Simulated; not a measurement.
# CuB: one candidate structure

Where does CuB go from the start given, zinc blende type (F-43m, No. 216)?

Computed with an electronic-structure code (DFT r2SCAN, scalar-relativistic, plane waves, PAW, unless a step's input says otherwise).

**1. The structure to begin with**

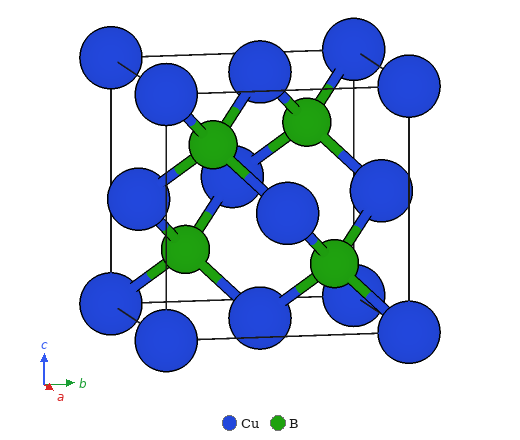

The starting structure, seen slightly off an axis (copper blue, boron green). Atoms on the faces are drawn again on the opposite ones. The cell drawn here is the conventional one.

Coordinates:

```
CELL_PARAMETERS angstrom
0.00000 2.20721 2.20721
2.20721 0.00000 2.20721
2.20721 2.20721 0.00000
ATOMIC_POSITIONS crystal
Cu 0.00000 0.00000 0.00000
B 0.75000 0.75000 0.75000
```

**2. A first look at the start**

The input, input.yaml:

```yaml
crystal:
  lattice:
    - [0.0, 2.2072060699, 2.2072060699]
    - [2.2072060699, 0.0, 2.2072060699]
    - [2.2072060699, 2.2072060699, 0.0]
  atoms:
    - { symbol: Cu, position: [0.0, 0.0, 0.0] }
    - { symbol: B, position: [0.75, 0.75, 0.75] }
basis:
  ecutwfc: 500
kpoints:
  mp_grid: { grid: [8, 8, 8] }
hamiltonian:
  xc: r2scan
scf:
  occupations: { method: gaussian, width: 0.1 }
  lower_state_search: "off"
output:
  forces: true
  stress: true
  eigenvalues: true
```

Command:

```bash
$ dft run input.yaml --threads 1 --pin off --max-ram 2560MiB --backend cpu --events-out ev --progress --plain --runs-dir out
```

Log, cut to the lines that bear on the results:

```text
[...]
SCF converged after 7 iterations
Free energy (F): -6785.157494 eV
[...]
E sigma→0 (E₀):  -6785.156254 eV
Entropy (-TS):   -0.002480 eV (-1.240 meV/atom)
Fermi energy:    12.161144 eV
[...]
--- Forces (eV/Å), atoms counted from 1 ---
  atom   1  Cu    -0.00000000     0.00000000    -0.00000000
  atom   2  B      0.00000000     0.00000000     0.00000000
[...]
--- Stress (GPa, compression-positive) ---
       21.369516       0.000000       0.000000
        0.000000      21.369516      -0.000000
        0.000000      -0.000000      21.369516
  P = ⅓ Tr σ = 21.3695 GPa (213.695 kbar)
--- Band table (eV; the first three rows and the last of 29) ---
  k-point 0: bands = ["-106.2391", "-62.0243", "-62.0243", "-62.0243", "-0.0347", "6.3526", "6.3526", "6.3526", "7.6373", "7.6373", "18.0996", "18.0996", "18.0996", "24.3736", "25.0944"]
[...]
```

Wall time 1.4 s (1 thread of Intel Xeon 6975P-C (Granite Rapids), shared host); peak memory 0.39 GiB.

Read-out: pressure 21.4 GPa, largest force 0.00 eV/Å, gap on this mesh none (metal). Stress or forces are large, so a loose relaxation on a coarse mesh comes first.

**3. Rough relaxation on the coarse mesh**

input.yaml: that of step 2 with these lines changed.

```diff
@@ -11,3 +11,3 @@
 kpoints:
-  mp_grid: { grid: [8, 8, 8] }
+  mp_grid: { grid: [6, 6, 6] }
 hamiltonian:
@@ -21 +21,6 @@
   eigenvalues: true
+relax:
+  adjacent_minimum: "off"
+  f_tol: 0.04
+  max_steps: 70
+  cell: { stress_tol: 0.4 }
```

Command:

```bash
$ dft run input.yaml --threads 1 --pin off --max-ram 2560MiB --backend cpu --events-out ev --progress --plain --runs-dir out
```

Log:

```text
Warning: RAYON_NUM_THREADS=1 ignored (pool sized by the plan → 1); use --threads N
Engine: dft, x86_64-unknown-linux-gnu
Pseudopotentials: kind: paw
Pseudopotential: Cu, paw, valence charge 19, recommended cutoff 500 eV (meta_gga), Cu.paw
Pseudopotential: B, paw, valence charge 3, recommended cutoff 500 eV (meta_gga), B.paw
Functional definition: r2SCAN
  parameter k0 = 0.174
  parameter k1 = 0.065
  parameter a1 = 4.9479
  exchange = r2scan_x(k0 = k0, k1 = k1, a1 = a1)
  correlation = r2scan_c
Crystal: 2 atoms, lattice volume = 21.506 Å³
Basis set: ecut = 500 eV, 537 PW (Γ), exchange–correlation on 96×96×96 points (64 copies of the dense FFT grid, shifted against one another)
Bands: 15, of which v1, the nominal top of the filled ones, is band 11 counted from 1 (10 counted from 0)
Symmetry: 24 space group operations
Space group: F-43m (ITA 216), of the structure as read, at distance tolerance 2.8e-5 Å
k-points: 16 of 216 (time reversal used)
Non-local potential: Cu, projectors of the file, l = 0: 3, l = 1: 2, l = 2: 3, l = 3: 1
Non-local potential: B, projectors of the file, l = 0: 2, l = 1: 2, l = 2: 1
PAW form: soft (Blöchl's): semilocal exchange-correlation on the pseudo side does not see the compensation charge
PAW frozen core: Cu, regenerated for the run's functional (the file was generated under x = pbe(κ = 0.804, μ = 0.2195149727645171), c = pbe(β = 0.06672455060314922))
PAW frozen core: B, regenerated for the run's functional (the file was generated under x = pbe(κ = 0.804, μ = 0.2195149727645171), c = pbe(β = 0.06672455060314922))
PAW one-centre angular grid: Cu, 590 points (default); XC on 160 Gauss nodes
PAW one-centre angular grid: B, 302 points (default); XC on 160 Gauss nodes
Initial density: superposition of atomic densities (neutral atoms: chi_scale 0, normalization atom), corrected by the library's trained network
Initial wavefunctions: pseudopotential atomic-orbital guess
Functional: x = r2scan, c = r2scan; τ floored in thin density (d = 2e-4 eV/Å³)
SCF iter   1: F=-6784.995348 eV  HF=-6785.080993 eV  |F-HF|=8.56e-2  |Δ(HF+E_count)|=         —  Δρ=3.02e-2  dr2=1.18e-1  dr2_τ=5.77e-2  ethr=1.77e-3  ⟨swp⟩=5.2  Hψ=1176  notcnv=0
preconditioner: auto → none  [insulator: Δε(μ)=0.135 eV  Ē_g=12.271 eV  σ=0.100 eV  W_gap=0.65  n_scr=8 (ndim 8)  ℏωp=30.0 eV  f_vac=0.000  D(μ)=1.69/eV (n_scr^D=14)  ε∞_Penn≈7.0]
SCF iter   2: F=-6784.745679 eV  HF=-6785.148534 eV  |F-HF|=4.03e-1  |Δ(HF+E_count)|=   6.75e-2  Δρ=4.95e-2  dr2=3.36e-1  dr2_τ=3.09e-3  ethr=5.38e-4  ⟨swp⟩=2.5  Hψ=617  notcnv=0  defer=6  recentre
SCF iter   3: F=-6785.080308 eV  HF=-6785.083315 eV  |F-HF|=3.01e-3  |Δ(HF+E_count)|=   6.52e-2  Δρ=6.95e-3  dr2=6.63e-3  dr2_τ=1.12e-4  ethr=5.38e-4  ⟨swp⟩=2.0  Hψ=507  notcnv=0  defer=6
SCF iter   4: F=-6785.083208 eV  HF=-6785.083295 eV  |F-HF|=8.77e-5  |Δ(HF+E_count)|=   1.94e-5  Δρ=8.17e-4  dr2=1.84e-4  dr2_τ=2.15e-5  ethr=3.01e-5  ⟨swp⟩=1.5  Hψ=409  notcnv=0  defer=6
SCF iter   5: F=-6785.083269 eV  HF=-6785.083279 eV  |F-HF|=9.14e-6  |Δ(HF+E_count)|=   1.66e-5  Δρ=3.33e-4  dr2=3.13e-5  dr2_τ=5.15e-7  ethr=8.35e-7  ⟨swp⟩=1.2  Hψ=317  notcnv=0  defer=6
SCF iter   6: F=-6785.083282 eV  HF=-6785.083282 eV  |F-HF|=5.49e-8  |Δ(HF+E_count)|=   3.08e-6  Δρ=6.51e-5  dr2=4.42e-7  dr2_τ=1.47e-8  ethr=1.42e-7  ⟨swp⟩=2.3  Hψ=346  notcnv=0  defer=6
SCF iter   7: F=-6785.083282 eV  HF=-6785.083282 eV  |F-HF|=1.25e-8  |Δ(HF+E_count)|=   1.37e-7  Δρ=1.50e-5  dr2=2.81e-8  dr2_τ=6.31e-10  ethr=4.55e-10  ⟨swp⟩=6.4  Hψ=1087  notcnv=0
SCF 1 converged in 7 iterations: F = -6785.083282 eV  dr2 = 2.81e-8
relax step   1: F+E_penalty+E_count = -6785.08328182 eV  Δ(F+E_penalty+E_count) = +0.000e0 eV  max|allowed force component| = 8.789e-17 eV/Å  Δτ_max = 0.0000 Å  P = +21.918 GPa  Ω = 21.506 Å³  (7 SCF iters, dr2 threshold 1.00e-7 eV, accepted)
Crystal: 2 atoms, lattice volume = 22.781 Å³
Basis set: ecut = 500 eV, 561 PW (Γ), exchange–correlation on 96×96×96 points (64 copies of the dense FFT grid, shifted against one another)
Initial density: handed on by an earlier stage of this run
Initial wavefunctions: those handed on with the density
iter 1 solved again at ethr=8.87e-4 eV; its pass at ethr=3.10e-3 eV (dr2=1.95e-1 eV) is discarded
SCF iter   1: F=-6785.059081 eV  HF=-6785.190077 eV  |F-HF|=1.31e-1  |Δ(HF+E_count)|=         —  Δρ=3.45e-2  dr2=1.96e-1  dr2_τ=4.15e-2  ethr=8.87e-4  ⟨swp⟩=1.0  Hψ=1553  notcnv=0
preconditioner: auto → none  [insulator: Δε(μ)=0.105 eV  Ē_g=11.816 eV  σ=0.100 eV  W_gap=0.54  n_scr=8 (ndim 8)  ℏωp=29.1 eV  f_vac=0.000  D(μ)=2.12/eV (n_scr^D=26)  ε∞_Penn≈7.1]
SCF iter   2: F=-6784.539345 eV  HF=-6785.339478 eV  |F-HF|=8.00e-1  |Δ(HF+E_count)|=   1.49e-1  Δρ=7.05e-2  dr2=7.01e-1  dr2_τ=5.63e-3  ethr=8.87e-4  ⟨swp⟩=3.0  Hψ=565  notcnv=0  recentre
SCF iter   3: F=-6785.211742 eV  HF=-6785.215003 eV  |F-HF|=3.26e-3  |Δ(HF+E_count)|=   1.24e-1  Δρ=4.12e-3  dr2=4.73e-3  dr2_τ=4.32e-5  ethr=8.87e-4  ⟨swp⟩=2.0  Hψ=577  notcnv=0  defer=5
SCF iter   4: F=-6785.212876 eV  HF=-6785.214925 eV  |F-HF|=2.05e-3  |Δ(HF+E_count)|=   7.89e-5  Δρ=3.44e-3  dr2=3.15e-3  dr2_τ=1.21e-4  ethr=2.15e-5  ⟨swp⟩=2.0  Hψ=485  notcnv=0  defer=5
SCF iter   5: F=-6785.213936 eV  HF=-6785.214239 eV  |F-HF|=3.03e-4  |Δ(HF+E_count)|=   6.85e-4  Δρ=1.51e-3  dr2=5.01e-4  dr2_τ=1.04e-6  ethr=1.43e-5  ⟨swp⟩=1.1  Hψ=308  notcnv=0  defer=5
SCF iter   6: F=-6785.214155 eV  HF=-6785.214163 eV  |F-HF|=8.48e-6  |Δ(HF+E_count)|=   7.62e-5  Δρ=4.27e-4  dr2=1.79e-5  dr2_τ=4.27e-7  ethr=2.28e-6  ⟨swp⟩=2.0  Hψ=353  notcnv=0  defer=5
SCF iter   7: F=-6785.214158 eV  HF=-6785.214161 eV  |F-HF|=2.32e-6  |Δ(HF+E_count)|=   2.30e-6  Δρ=1.93e-4  dr2=5.50e-6  dr2_τ=7.52e-8  ethr=8.16e-8  ⟨swp⟩=1.6  Hψ=277  notcnv=0  defer=5
SCF iter   8: F=-6785.214160 eV  HF=-6785.214160 eV  |F-HF|=1.76e-8  |Δ(HF+E_count)|=   1.06e-6  Δρ=1.45e-5  dr2=3.85e-8  dr2_τ=8.72e-10  ethr=9.09e-10  ⟨swp⟩=4.9  Hψ=1099  notcnv=0
SCF 2 converged in 8 iterations: F = -6785.214160 eV  dr2 = 3.85e-8
relax step   2: F+E_penalty+E_count = -6785.21415966 eV  Δ(F+E_penalty+E_count) = -1.309e-1 eV  max|allowed force component| = 1.978e-16 eV/Å  Δτ_max = 0.0000 Å  P = +11.582 GPa  Ω = 22.781 Å³  energy of the carried Pulay correction = -5.273e-4 eV  (8 SCF iters, dr2 threshold 2.00e-7 eV, accepted)
Crystal: 2 atoms, lattice volume = 24.401 Å³
Basis set: ecut = 500 eV, 609 PW (Γ), exchange–correlation on 96×96×96 points (64 copies of the dense FFT grid, shifted against one another)
iter 1 solved again at ethr=1.27e-3 eV; its pass at ethr=3.10e-3 eV (dr2=2.80e-1 eV) is discarded
SCF iter   1: F=-6785.051359 eV  HF=-6785.246878 eV  |F-HF|=1.96e-1  |Δ(HF+E_count)|=         —  Δρ=3.99e-2  dr2=2.81e-1  dr2_τ=5.75e-2  ethr=1.27e-3  ⟨swp⟩=1.0  Hψ=1624  notcnv=0
preconditioner: auto → none  [metal: Δε(μ)=0.066 eV  Ē_g=11.309 eV  σ=0.100 eV  W_gap=0.36  n_scr=8 (ndim 8)  ℏωp=28.1 eV  f_vac=0.000  D(μ)=2.68/eV (n_scr^D=26)]
SCF iter   2: F=-6784.153354 eV  HF=-6785.475804 eV  |F-HF|=1.32e0  |Δ(HF+E_count)|=   2.29e-1  Δρ=8.74e-2  dr2=1.18e0  dr2_τ=8.72e-3  ethr=1.27e-3  ⟨swp⟩=3.1  Hψ=590  notcnv=0  recentre
SCF iter   3: F=-6785.275568 eV  HF=-6785.280346 eV  |F-HF|=4.78e-3  |Δ(HF+E_count)|=   1.95e-1  Δρ=4.67e-3  dr2=6.78e-3  dr2_τ=6.74e-5  ethr=1.27e-3  ⟨swp⟩=2.6  Hψ=601  notcnv=0  defer=6
SCF iter   4: F=-6785.273150 eV  HF=-6785.283679 eV  |F-HF|=1.05e-2  |Δ(HF+E_count)|=   3.33e-3  Δρ=6.97e-3  dr2=1.60e-2  dr2_τ=5.42e-4  ethr=3.08e-5  ⟨swp⟩=2.0  Hψ=590  notcnv=0  defer=6
SCF iter   5: F=-6785.279036 eV  HF=-6785.279128 eV  |F-HF|=9.21e-5  |Δ(HF+E_count)|=   4.55e-3  Δρ=9.62e-4  dr2=2.31e-4  dr2_τ=2.82e-6  ethr=3.08e-5  ⟨swp⟩=2.0  Hψ=443  notcnv=0  defer=6
SCF iter   6: F=-6785.279104 eV  HF=-6785.279174 eV  |F-HF|=7.02e-5  |Δ(HF+E_count)|=   4.60e-5  Δρ=7.40e-4  dr2=9.31e-5  dr2_τ=2.82e-6  ethr=1.05e-6  ⟨swp⟩=2.1  Hψ=474  notcnv=0  defer=6
SCF iter   7: F=-6785.279126 eV  HF=-6785.279136 eV  |F-HF|=9.68e-6  |Δ(HF+E_count)|=   3.81e-5  Δρ=2.89e-4  dr2=1.43e-5  dr2_τ=1.60e-7  ethr=4.23e-7  ⟨swp⟩=2.1  Hψ=329  notcnv=0  defer=6
SCF iter   8: F=-6785.279131 eV  HF=-6785.279131 eV  |F-HF|=6.46e-8  |Δ(HF+E_count)|=   4.94e-6  Δρ=2.25e-5  dr2=1.50e-7  dr2_τ=4.72e-9  ethr=9.09e-10  ⟨swp⟩=5.9  Hψ=1414  notcnv=0
SCF 3 converged in 8 iterations: F = -6785.279131 eV  dr2 = 1.50e-7
relax step   3: F+E_penalty+E_count = -6785.27913109 eV  Δ(F+E_penalty+E_count) = -6.497e-2 eV  max|allowed force component| = 1.735e-16 eV/Å  Δτ_max = 0.0000 Å  P = +1.953 GPa  Ω = 24.401 Å³  energy of the carried Pulay correction = -1.155e-3 eV  (8 SCF iters, dr2 threshold 2.00e-7 eV, accepted)
Crystal: 2 atoms, lattice volume = 24.757 Å³
iter 1 solved again at ethr=5.60e-5 eV; its pass at ethr=3.10e-3 eV (dr2=1.23e-2 eV) is discarded
SCF iter   1: F=-6785.271434 eV  HF=-6785.279622 eV  |F-HF|=8.19e-3  |Δ(HF+E_count)|=         —  Δρ=8.34e-3  dr2=1.24e-2  dr2_τ=2.44e-3  ethr=5.60e-5  ⟨swp⟩=1.0  Hψ=1567  notcnv=0
preconditioner: auto → none  [metal: Δε(μ)=0.041 eV  Ē_g=11.024 eV  σ=0.100 eV  W_gap=0.23  n_scr=8 (ndim 8)  ℏωp=27.9 eV  f_vac=0.000  D(μ)=2.95/eV (n_scr^D=50)]
SCF iter   2: F=-6785.236698 eV  HF=-6785.289877 eV  |F-HF|=5.32e-2  |Δ(HF+E_count)|=   1.03e-2  Δρ=1.73e-2  dr2=4.69e-2  dr2_τ=3.40e-4  ethr=5.60e-5  ⟨swp⟩=2.0  Hψ=526  notcnv=0  recentre
SCF iter   3: F=-6785.281308 eV  HF=-6785.281433 eV  |F-HF|=1.25e-4  |Δ(HF+E_count)|=   8.44e-3  Δρ=7.58e-4  dr2=1.87e-4  dr2_τ=1.50e-6  ethr=5.60e-5  ⟨swp⟩=2.0  Hψ=553  notcnv=0  defer=1
SCF iter   4: F=-6785.281389 eV  HF=-6785.281438 eV  |F-HF|=4.94e-5  |Δ(HF+E_count)|=   5.77e-6  Δρ=4.86e-4  dr2=8.24e-5  dr2_τ=4.07e-6  ethr=8.49e-7  ⟨swp⟩=2.0  Hψ=421  notcnv=0  defer=1
SCF iter   5: F=-6785.281409 eV  HF=-6785.281413 eV  |F-HF|=3.41e-6  |Δ(HF+E_count)|=   2.56e-5  Δρ=1.84e-4  dr2=8.67e-6  dr2_τ=1.41e-8  ethr=3.75e-7  ⟨swp⟩=2.4  Hψ=344  notcnv=0  defer=1
SCF iter   6: F=-6785.281412 eV  HF=-6785.281413 eV  |F-HF|=1.03e-6  |Δ(HF+E_count)|=   5.14e-8  Δρ=1.19e-4  dr2=1.55e-6  dr2_τ=1.79e-8  ethr=3.94e-8  ⟨swp⟩=2.4  Hψ=367  notcnv=0  defer=1
SCF iter   7: F=-6785.281412 eV  HF=-6785.281413 eV  |F-HF|=2.56e-7  |Δ(HF+E_count)|=   1.20e-7  Δρ=5.78e-5  dr2=4.15e-7  dr2_τ=2.79e-9  ethr=7.07e-9  ⟨swp⟩=1.9  Hψ=318  notcnv=0  defer=1
SCF iter   8: F=-6785.281413 eV  HF=-6785.281413 eV  |F-HF|=7.91e-11  |Δ(HF+E_count)|=   8.29e-8  Δρ=1.90e-6  dr2=8.50e-10  dr2_τ=6.42e-11  ethr=9.09e-10  ⟨swp⟩=6.1  Hψ=1151  notcnv=0
SCF 4 converged in 8 iterations: F = -6785.281413 eV  dr2 = 8.50e-10
relax step   4: F+E_penalty+E_count = -6785.28141262 eV  Δ(F+E_penalty+E_count) = -2.282e-3 eV  max|allowed force component| = 1.781e-16 eV/Å  Δτ_max = 0.0000 Å  P = +0.238 GPa  Ω = 24.757 Å³  energy of the carried Pulay correction = -1.287e-3 eV  (8 SCF iters, dr2 threshold 2.00e-7 eV, accepted)
Initial wavefunctions: pseudopotential atomic-orbital guess (no wavefunctions were taken with the density)
iter 1 solved again at ethr=5.01e-8 eV; its pass at ethr=3.10e-3 eV (dr2=1.10e-5 eV) is discarded
SCF iter   1: F=-6785.283415 eV  HF=-6785.283212 eV  |F-HF|=2.03e-4  |Δ(HF+E_count)|=         —  Δρ=4.38e-4  dr2=6.95e-6  dr2_τ=1.01e-5  ethr=5.01e-8  ⟨swp⟩=3.1  Hψ=1926  notcnv=0
preconditioner: auto → none  [metal: Δε(μ)=0.036 eV  Ē_g=10.982 eV  σ=0.100 eV  W_gap=0.20  n_scr=8 (ndim 8)  ℏωp=27.9 eV  f_vac=0.000  D(μ)=2.99/eV (n_scr^D=50)]
SCF iter   2: F=-6785.283408 eV  HF=-6785.283367 eV  |F-HF|=4.06e-5  |Δ(HF+E_count)|=   1.55e-4  Δρ=4.61e-4  dr2=2.59e-5  dr2_τ=3.12e-6  ethr=3.16e-8  ⟨swp⟩=2.0  Hψ=479  notcnv=0
SCF iter   3: F=-6785.283312 eV  HF=-6785.283426 eV  |F-HF|=1.14e-4  |Δ(HF+E_count)|=   5.88e-5  Δρ=7.72e-4  dr2=9.88e-5  dr2_τ=9.77e-7  ethr=3.16e-8  ⟨swp⟩=2.0  Hψ=480  notcnv=0  recentre
SCF iter   4: F=-6785.283411 eV  HF=-6785.283410 eV  |F-HF|=6.57e-7  |Δ(HF+E_count)|=   1.54e-5  Δρ=3.68e-5  dr2=8.65e-8  dr2_τ=3.83e-8  ethr=3.16e-8  ⟨swp⟩=2.0  Hψ=479  notcnv=0
SCF iter   5: F=-6785.283423 eV  HF=-6785.283423 eV  |F-HF|=6.76e-10  |Δ(HF+E_count)|=   1.24e-5  Δρ=3.70e-6  dr2=1.80e-9  dr2_τ=2.29e-10  ethr=3.93e-10  ⟨swp⟩=2.0  Hψ=416  notcnv=0
SCF iter   6: F=-6785.283423 eV  HF=-6785.283423 eV  |F-HF|=1.37e-10  |Δ(HF+E_count)|=  6.14e-10  Δρ=5.78e-7  dr2=2.38e-11  dr2_τ=3.80e-12  ethr=5.82e-12  ⟨swp⟩=4.2  Hψ=805  notcnv=0
SCF 5 converged in 6 iterations: F = -6785.283423 eV  dr2 = 2.38e-11
relax step   5: F+E_penalty+E_count = -6785.28342289 eV  Δ(F+E_penalty+E_count) = -2.010e-3 eV  max|allowed force component| = 2.012e-16 eV/Å  Δτ_max = 0.0000 Å  P = +0.305 GPa  Ω = 24.757 Å³  stress off target by 3.05e-1 GPa  SCF on the basis re-selected at this cell (its energy is not comparable with the rows above)  (6 SCF iters)
basis re-selected at this cell: Δ(F+E_penalty+E_count) = -2.010e-3 eV, ΔP = +0.066 GPa vs the last step (what re-selecting the basis moved, of the pressure what is left beyond the Pulay correction that the steps carried, after the strain that the cell walked since its last selection, with what the two solves' SCF thresholds leave and, on support functions, any second-order correction that the steps lacked; it is no measure of the basis error at this ecutwfc). This SCF's stress stands 3.05e-1 GPa from its target on what of the cell is left free (relax.cell.stress_tol is 4.00e-1 GPa) and its largest allowed force component is 2.01e-16 eV/Å (relax.f_tol is 4.00e-2 eV/Å): within both
SCF converged after 6 iterations
Free energy (F): -6785.283423 eV
Harris-Foulkes:  -6785.283423 eV  (|F-HF|=1.37e-10)
Internal energy: -6785.268454 eV  (E = F + TS)
E sigma→0 (E₀):  -6785.275938 eV
Entropy (-TS):   -0.014969 eV (-7.485 meV/atom)
Fermi energy:    9.878884 eV
--- Per-component energies (eV) ---
  E_band       = -523.018642
  E_kinetic    = 340.344480
  E_local      = -5125.862037  (includes V_loc(G=0)·N_el)
  E_nonlocal   = 398.191739
  E_hartree    = 2246.751912
  E_xc         = -113.466009
  E_vxc        = -163.880749  (∫ρ·V_xc dr)
  E_paw        = -1748.698584  (= ΣΔE_a)
  E_vpaw       = -476.482836  (= ΣTr[D̂ρ^β])
  E_aug_tail   = 0.000151  (compensation charges beyond the density's cutoff)
  E_vtau       = 11.166721  (kinetic-family band-sum trace: ∫τ·v_τ [+ j·A + Jᵃ·Aᵃ] dr)
  E_ewald      = -2782.210555
  E_core_change = -0.319550  (= ΣΔE_core)
  E_smearing   = -0.014969  (= −TS)
  E_closure    = -0.000000  (closes the sum)
  Σ components = -6785.283423   (vs F -6785.283423, Δ=0.00e0)
--- Forces (eV/Å), atoms counted from 1 ---
  atom   1  Cu    -0.00000000    -0.00000000    -0.00000000
  atom   2  B      0.00000000     0.00000000     0.00000000
  max |Σ_I F_I| component: 7.40e-17 eV/Å
--- Stress (GPa, compression-positive) ---
        0.304617       0.000000       0.000000
        0.000000       0.304617       0.000000
        0.000000      -0.000000       0.304617
  P = ⅓ Tr σ = 0.3046 GPa (3.046 kbar)
--- Band table (eV; the first three rows and the last of 16) ---
  k-point 0: bands = ["-107.9460", "-63.7333", "-63.7333", "-63.7333", "-1.2045", "4.8658", "4.8658", "4.8658", "5.9301", "5.9301", "15.1837", "15.1837", "15.1837", "20.7307", "21.8987"]
  k-point 1: bands = ["-107.9459", "-63.7345", "-63.7335", "-63.7335", "-0.6896", "4.7919", "4.9548", "4.9548", "5.9173", "5.9173", "12.9368", "14.6326", "14.6326", "20.9829", "22.1519"]
  k-point 2: bands = ["-107.9458", "-63.7370", "-63.7340", "-63.7340", "0.6797", "4.7158", "5.0732", "5.0732", "5.9802", "5.9802", "9.1659", "13.7373", "13.7373", "20.7148", "22.4609"]
  k-point 15: bands = ["-107.9456", "-63.7374", "-63.7361", "-63.7354", "2.7275", "4.4577", "5.5765", "5.7061", "6.0291", "7.4610", "7.6204", "9.2450", "9.8444", "18.9922", "21.2988"]
--- Relaxed structure (4 steps of the walk, 4 accepted, 1 SCFs on fresh bases) ---
  F+E_penalty+E_count = -6785.28342289 eV   max|allowed force component| = 2.012e-16 eV/Å   (the final SCF, on the basis selected at the relaxed cell)
  cell:  # Å, volume = 24.7575 Å³
    - [-1.3553689607502268e-32, 2.313265737055673, 2.313265737055673]
    - [2.313265737055673, -4.058782284953395e-33, 2.313265737055673]
    - [2.313265737055673, 2.313265737055673, -7.014098064032836e-33]
  atoms:
    - { symbol: Cu, position: [1.8978280669697602e-33, -1.0252634384779166e-33, -4.580964299582179e-34] }
    - { symbol: B, position: [0.75, 0.75, 0.75] }
```

Run time: 6.8 s. Hardware: 1 thread of Intel Xeon 6975P-C (Granite Rapids), shared host; peak memory 0.4 GiB.

The steps of the relaxation:

```csv
step,energy from step 1 (eV/cell),largest force component (eV/Å),pressure (GPa),volume (Å³)
1,0.0000,0.0000,21.92,21.51
2,-0.1309,0.0000,11.58,22.78
3,-0.1958,0.0000,1.95,24.40
4,-0.1981,0.0000,0.24,24.76
5,-0.2001,0.0000,0.30,24.76
```

Step 1 is the start. Step 5 repeats the geometry before it on a plane-wave basis chosen anew for that cell, so its energy need not be comparable with the rows above.

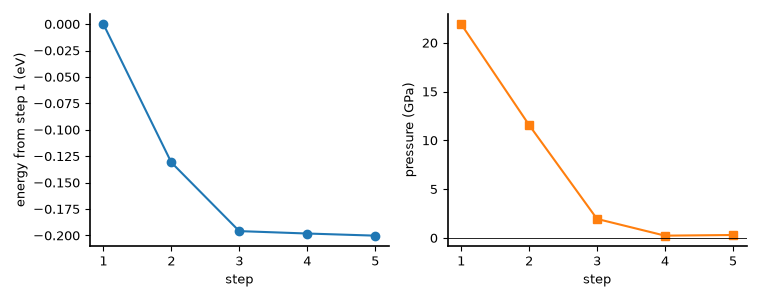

Energy and pressure along the relaxation.

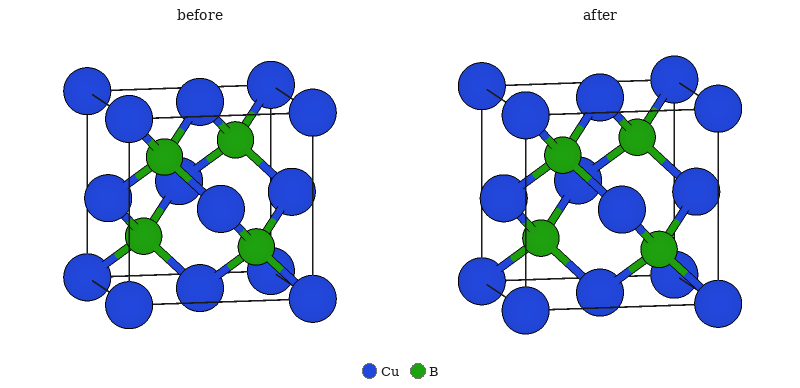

Before and after, at one scale.

Lengths and angles in the start's conventional setting:

|  | before | after | change |
| --- | --- | --- | --- |
| a (Å) | 4.414 | 4.627 | +4.8 % |
| b (Å) | 4.414 | 4.627 | +4.8 % |
| c (Å) | 4.414 | 4.627 | +4.8 % |
| volume (Å³/atom) | 10.75 | 12.38 | +15.1 % |
| shortest distance (Å) | 1.911 | 2.003 | +4.8 % |
| space group (0.01 Å) | F-43m | F-43m | same |

The run keeps the 24 symmetry operations of the start, so it could not have lowered the symmetry.

[end of part 1 of 3]
